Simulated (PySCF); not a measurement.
# C2H9FNOSi2 (SMILES [O]C(F)(C[SiH3])N[SiH3]) (doublet): what the fields show

The calculation's input:

```
{"job": {"kind": "epr"}, "charge": 0, "multiplicity": 2}
C      0.021486     0.003121    -0.291835
N     -1.416306    -0.017833    -0.408318
Si    -2.334093     1.445470    -0.817252
C      0.624280    -0.996921     0.670913
Si     2.503647    -0.823900     0.876961
F      0.319742     1.283757     0.181501
O      0.372227    -0.139814    -1.560377
H     -1.787381    -0.932340    -0.647489
H     -3.670955     0.920129    -1.219748
H     -1.728149     2.219547    -1.932871
H     -2.477547     2.308148     0.386994
H      0.401826    -2.010952     0.303952
H      0.147251    -0.876923     1.656487
H      2.841159     0.386935     1.678677
H      3.170495    -0.745794    -0.455292
H      3.000968    -2.034058     1.599913
```

Command:

```sh
OMP_NUM_THREADS=1 python cluster_run.py task.json out
```

Geometry: PBE0-D3(BJ)/def2-SVP.

Computed with UKS B3LYP, IGLO-III on C F N O Si, pcH-1 on H, non-relativistic, mean-field spin-orbit, GIAO (PySCF 2.14.0, density-fitted response routines).

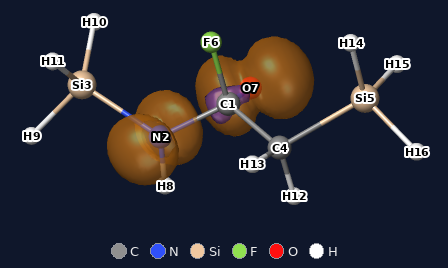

Figure 1. Isosurfaces of the spin density (α minus β) at +0.03 (orange) and −0.03 e/Å³ (purple), seen at a tilt.

**Which atoms carry the spin?**

The unpaired spin (1 electron) lies mostly on O7 (about 0.6) and N2 (about 0.3), in electrons by Hirshfeld's partition.

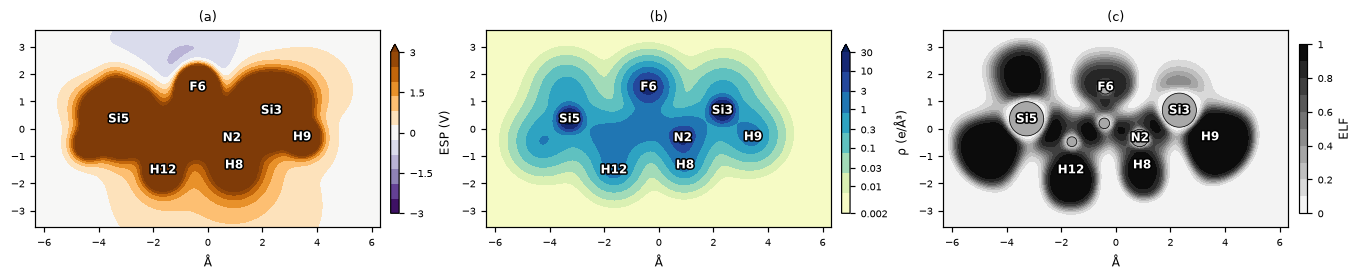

Figure 2. (a) electrostatic potential; (b) total electron density; (c) ELF on the plane of atoms N2, Si3 and H9. Grey discs cover the atomic cores in the ELF map.

**Read the bonding off the picture.**

The plane passes through N, Si, F and H nuclei. Si–N (1.78 Å): ρ at the midpoint is about 0.99 e/Å³; the ELF peaks at about 0.95 between the atoms (a polar covalent bond). N–H (1.02 Å): the density is about 2.9 e/Å³ at the midpoint; the ELF climbs to about 1 towards the hydrogen, as it does in any bond to H; a covalent bond by its length. The ELF also peaks beside F6, away from the bonds: non-bonding electrons, paired or unpaired. In this plane, outside the dense part of the molecule, the potential is most negative (−0.9 V) near F6.

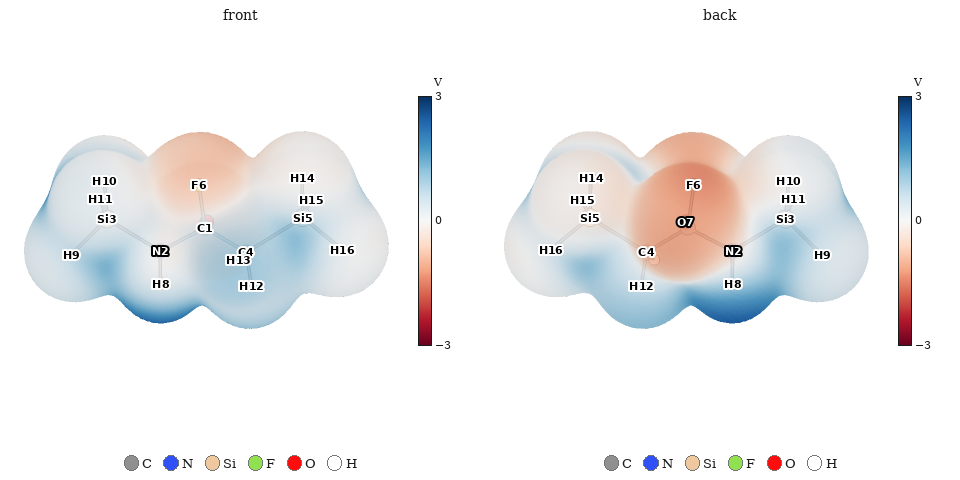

Figure 3. The molecular electrostatic potential painted on the density surface at 0.002 e/bohr³, seen from the front and from behind; red is negative and blue positive.

**Describe the electrostatic potential map.**

The most negative region (about −1.4 V, or −32 kcal/mol for a unit charge) lies over O7, the most positive (about +2.4 V, or +55 kcal/mol for a unit charge) over H8. O7 is a likely acceptor of a hydrogen bond.

The PySCF run behind this (16 atoms in its input) took 99 s (wall time) on one thread of Intel Xeon 6975P-C, with a peak memory of 1.5 GiB. The host was shared with other jobs.
